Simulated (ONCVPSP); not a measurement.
Pseudopotential generation for H

- system: hydrogen (H, Z = 1), core none, reference valence 1s1, valence charge 1.
- method: ONCV potential, PBE, scalar-relativistic, made with ONCVPSP 4.0.1

## Input file
```
# ATOM AND REFERENCE CONFIGURATION
# atsym  z   nc   nv     iexc    psfile
  H 1.00    0    1        4      upf
#
#   n    l    f
    1    0    1.00
#
# PSEUDOPOTENTIAL AND OPTIMIZATION
# lmax
    1
#
#   l,   rc,      ep,       ncon, nbas, qcut
    0    1.05    0.00    3    6    5.20
    1    0.95    0.46    4    9    7.20
#
# LOCAL POTENTIAL
# lloc, lpopt,  rc(5),   dvloc0
    4    5    0.80    0.00
#
# VANDERBILT-KLEINMAN-BYLANDER PROJECTORs
# l, nproj, debl
    0    1    1.50
    1    3    2.50
#
# MODEL CORE CHARGE
# icmod, fcfact, rcfact
    0    0.00    0.00
#
# LOG DERIVATIVE ANALYSIS
# epsh1, epsh2, depsh
   -2.00    5.00    0.02
#
# OUTPUT GRID
# rlmax, drl
    6.00    0.01
#
# TEST CONFIGURATIONS
# ncnf
    1
# nvcnf
#   n    l    f
    1
    1    0    0.50
#
```

Run as:
```bash
oncvpsp.x < H.dat > H.out
```

## Log (extracts)
```
ONCVPSP  (Optimized Norm-Conservinng Vanderbilt PSeudopotential)
scalar-relativistic version 4.0.1

#   n    l    f        energy (Ha)
    1    0    1.00    -2.3860194E-01

Reference configufation results
  iterations    22
  all-electron total energy (Ha)   -4.58934602D-01

Begin loop to  construct optimized pseudo wave functions
and semi-local pseudopoentials for all angular momenta

Calculating optimized projector #   1

 for l=   0

    Fraction of norm inside rc  0.319581
    Optimizing pswf for qcut=   5.22 a_B^-1,  ecut=  13.60 Ha
    Residual kinetic energy error=  1.17D-03 Ha

    Energy error per electron        Cutoff
         Ha          eV             Ha
         0.01000     0.27211        7.35
         0.00100     0.02721       14.14
         0.00010     0.00272       69.04
         0.00001     0.00027      117.28

   Wellstate for l =  1  n =  2
     eigenvalue =   0.4600
     asymptotic potential =   0.9600
     half-point radius =  3.2645

   Wellstate for l =  1  n =  3
     eigenvalue =   2.9600
     asymptotic potential =   3.4600
     half-point radius =  2.2807

   Wellstate for l =  1  n =  4
     eigenvalue =   5.4600
     asymptotic potential =   5.9600
     half-point radius =  2.3748

Calculating optimized projector #   1

 for l=   1

    Fraction of norm inside rc  0.026338
    Optimizing pswf for qcut=   7.19 a_B^-1,  ecut=  25.81 Ha
    Residual kinetic energy error=  4.09D-06 Ha

    Energy error per electron        Cutoff
         Ha          eV             Ha
         0.01000     0.27211        2.34
         0.00100     0.02721        5.23
         0.00010     0.00272       12.65
         0.00001     0.00027       21.96

Calculating optimized projector #   2

 for l=   1

    Fraction of norm inside rc  0.113292
    Optimizing pswf for qcut=   7.19 a_B^-1,  ecut=  25.81 Ha
    Residual kinetic energy error=  7.21D-05 Ha

    Energy error per electron        Cutoff
         Ha          eV             Ha
         0.01000     0.27211        7.53
         0.00100     0.02721       12.03
         0.00010     0.00272       24.57
         0.00001     0.00027       33.83

Calculating optimized projector #   3

 for l=   1

    Fraction of norm inside rc  0.095353
    Optimizing pswf for qcut=   7.19 a_B^-1,  ecut=  25.81 Ha
    Residual kinetic energy error=  2.80D-04 Ha

    Energy error per electron        Cutoff
         Ha          eV             Ha
         0.01000     0.27211       10.96
         0.00100     0.02721       14.99
         0.00010     0.00272       29.75
         0.00001     0.00027       38.72

Construct Vanderbilt / Kleinmman-Bylander projectors

B matrix Hermiticity error, ll=   1
   1   2    1.7665E-05
   1   3   -4.7081E-05
   2   3    6.7801E-05

  Orthonormal projector coefficients -4.2367E+02 -1.1061E+00 -2.9505E-01

Pseudoatom total energy   -0.458324

Diagnostic tests using Vanderbilt-Kleinman-Bylander pseudopotentials
  1 or more projectors used as specified by nproj input data

   l    rcore       rmatch      e in        delta e   norm test  slope test

   0   1.0519859   1.0839265  -0.2386019  -0.0000318   0.9999627   0.9983391

   1   0.9502639   0.9791160   0.4600000   0.0003600   1.0000319   1.0000319
   1   0.9502639   0.9791160   2.9600000   0.0003997   1.0000991   1.0000991
   1   0.9502639   0.9791160   5.4600000   0.0003240   1.0002158   1.0002158

 Testing for bound ghosts
   n   l    E NL Schr. Eq   E Basis Diag.   E Cutoff

   1   0       -0.238634       -0.164464     68.31

       1                     -131.229958    549.99  WARNING - GHOST(-)

 Testing for highly-localized positive-energy ghosts
       l    <radius>/rc     E Basis Diag.   E Cutoff

Test configuration 0

   n   l     f        eae           eps        diff
   1   0  1.0000   -0.23860194   -0.23863371   -3.18D-05

    Total energies and differences
      AE_ref= -4.58934602D-01  AE_tst= -4.58934602D-01  dif=  0.00D+00
      PS_ref= -4.58324418D-01  PS_tst= -4.58324418D-01  dif=  1.55D-15
      PSP excitation error= -1.55D-15

Test configuration 1

   n   l     f        eae           eps        diff
   1   0  0.5000   -0.46601318   -0.46561507    3.98D-04

    Total energies and differences
      AE_ref= -4.58934602D-01  AE_tst= -2.83946893D-01  dif=  1.75D-01
      PS_ref= -4.58324418D-01  PS_tst= -2.83397037D-01  dif=  1.75D-01
      PSP excitation error=  6.03D-05
```

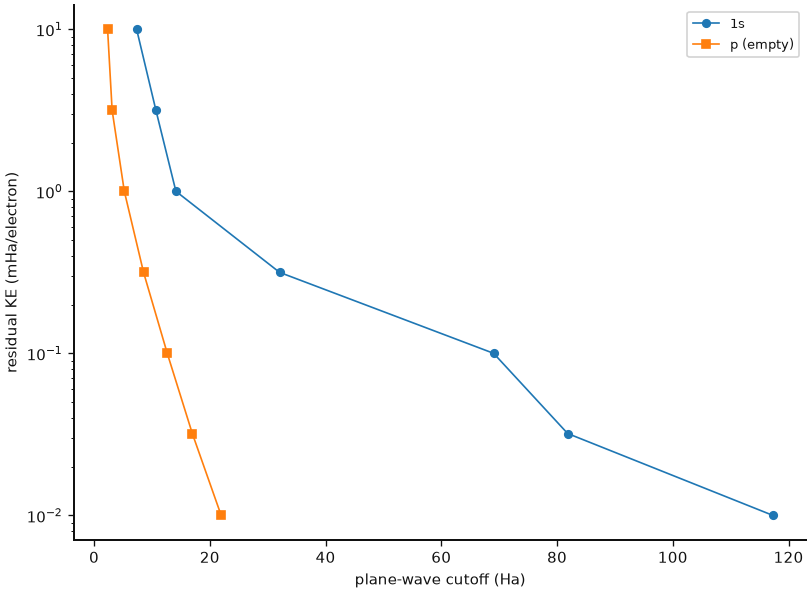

Fig. 1: Residual kinetic energy of the pseudo-waves (the first of each channel, and further valence shells) beyond the plane-wave cutoff, as the generator prints it.

- Hardest wave at 1 mHa per electron: 1s, with rc = 1.05 bohr and qcut = 5.2 1/bohr. The optimisation minimises, but can't always remove, the kinetic energy above qcut²/2 = 13.5 Ha, and a larger rc would as a rule soften the wave at some cost in transferability.
- Cutoffs for the occupied states: 14 Ha for 1 mHa and 69 Ha for 0.1 mHa per electron. The first is set by 1s.
- Cutoffs for 1 mHa per electron: 1s: 14 Ha; p (empty): 5.2 Ha. The potential isn't sound: its ghost test gives GHOST(-) flagged for p at -3570.9 eV; no localised positive-energy state flagged.

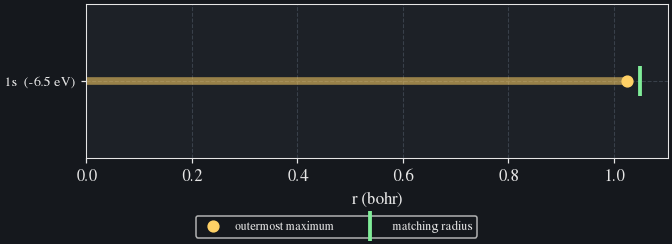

Fig. 2: Outer shells of the all-electron reference atom: each bar runs from the outermost node (or the nucleus) to the outermost maximum of u(r); the tick is the radius chosen for the pseudo-wave. Shells without a tick have no pseudo-wave of their own. Levels, nodes and maxima are from ld1.x, scalar-relativistic.

- Radii against the shells: 1s: 1.05 bohr, outside the maximum.

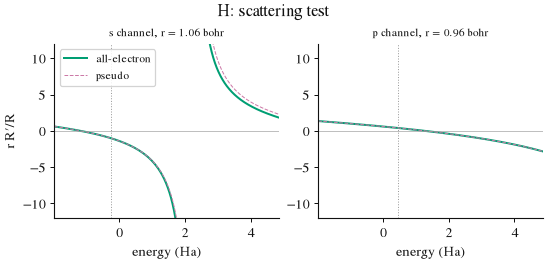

Fig. 3: Logarithmic derivatives r R′/R at the test radius against energy, all-electron atom (solid) and pseudo-atom (dashed). Here R(r) is the radial function. The dotted line marks the reference energy of the channel. Not drawn: d: not judged; f: not judged.

- Poles, where the radial function vanishes at the test radius: s: all-electron at 2.2 Ha, pseudo at 2.3 Ha; p: all-electron at no energy in the range, pseudo at no energy in the range.
- Ghost states: the plot shows none: pseudo and all-electron curves have the same branches in all channels drawn. The separate test gives: GHOST(-) flagged for p at -3570.9 eV; no localised positive-energy state flagged. The bound ghosts lie below the range of the plot.
- Zeros of the logarithmic derivative: s: all-electron -1.2 Ha, pseudo -1.2 Ha; p: all-electron 1.3 Ha, pseudo 1.3 Ha.

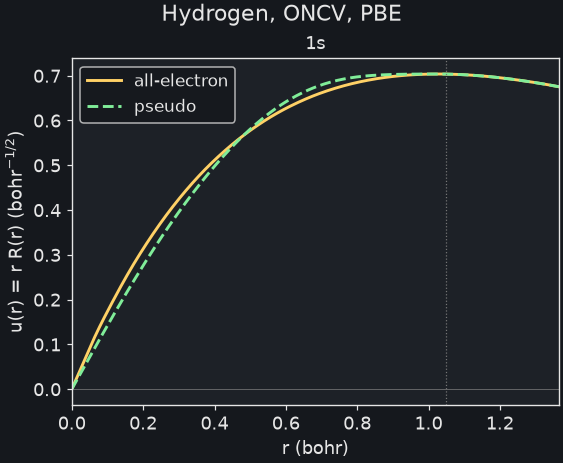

Fig. 4: Partial waves u(r) = r R(r), all-electron (solid) and pseudo (dashed). Dotted lines mark the matching radii. Pseudo-waves: 1s has no node.

## Summary

- outcome: generated, with a ghost state
- cutoffs needed: 14 Ha and 69 Ha (the cutoffs at which the residual kinetic energy of the hardest occupied pseudo-wave falls to 1 and 0.1 mHa per electron)
- ghost test: GHOST(-) flagged for p at -3570.9 eV; no localised positive-energy state flagged
- range over which the phases arctan(r R′/R) at the test radius agree within 0.05 rad (a looser test near the poles than one of phase shifts): s: up to about 4.3 Ha; p: over the whole range computed; d: not judged, local potential alone; f: not judged, local potential alone
- hardware: 1 CPU thread, shared host
- wall time: 8.7 s (CPU time 5.4 s; the host was busy)

## Remarks

The potential has a bound ghost state, so it can't be used as it stands.
